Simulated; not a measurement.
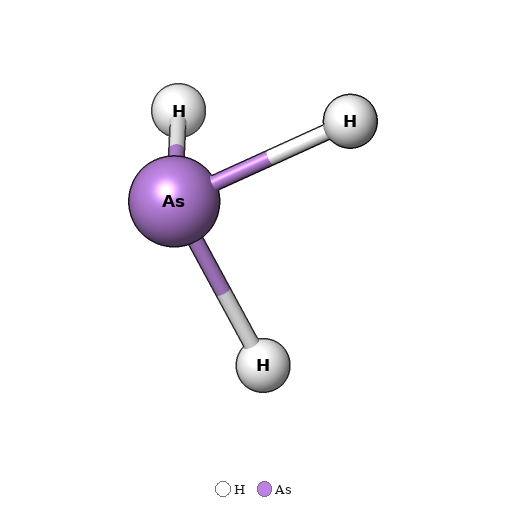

Computed geometry: PBE0-D4/def2-TZVP optimisation. Properties computed with RKS PBE0-D4/def2-TZVP.

Question: Give the harmonic zero-point energy at this level.

Answer: 57.6 kJ/mol.

Question: What is the dipole moment?

Answer: 0.34 D.

Cost: a run of the PBE0-D4/def2-TZVP vibrational analysis behind this (4 atoms in its input) took 3.8 s on 8 threads of Arm Neoverse V1. The host was shared, and the program was a development build.
